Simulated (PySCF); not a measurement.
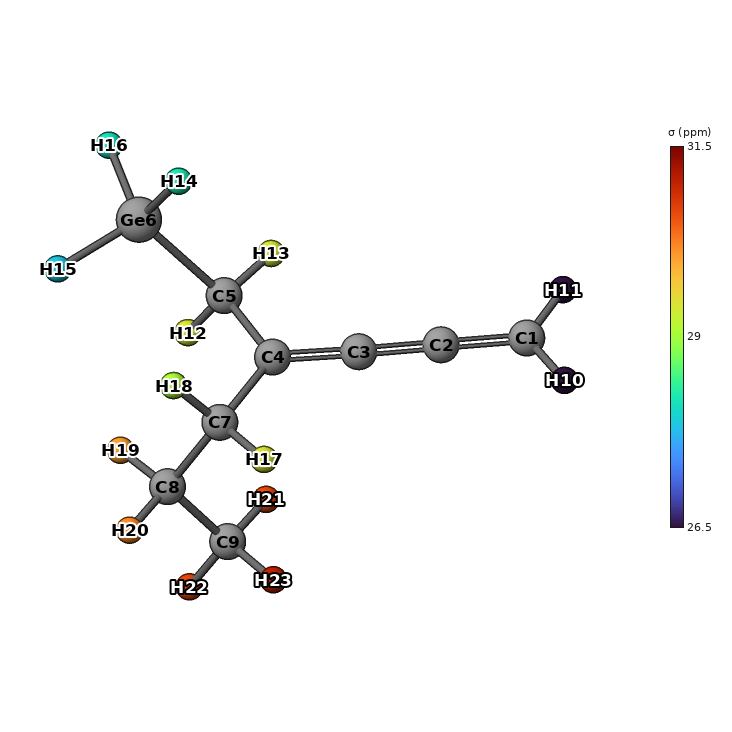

Atoms are coloured by their isotropic NMR shieldings (H only, the others grey). Computed geometry: GFN2-xTB optimisation. No frequency run is at hand to confirm it as a minimum. Method: GIAO PBE0/pcSseg-1 NMR shielding, non-relativistic, gas phase (PySCF 2.14.0).

Which H atom is the most shielded (lowest chemical shift)?

H23 (31.02 ppm).

Which H atom is the least shielded (highest chemical shift)?

H10, H11 (26.52 ppm).

How wide is the range of H shifts?

4.50 ppm.

List the isotropic NMR shieldings of the H atoms.

```csv
atom,σ (ppm)
H10,26.52
H11,26.52
H12,29.40
H13,29.38
H14,28.22
H15,27.86
H16,28.11
H17,29.43
H18,29.07
H19,30.03
H20,30.17
H21,30.62
H22,30.65
H23,31.02
```

The geometry is semi-empirical. Around Ge such bond lengths and angles can be off by a tenth of an ångström or more and by several degrees, and values that hang on the shape move with them.

Cost: the PBE0/pcSseg-1 NMR shielding run behind this (23 atoms in its input) took 2.5 min of wall time on one thread of Arm Neoverse N1, with a peak memory of 1.1 GiB. The host was shared, so the time is rough.
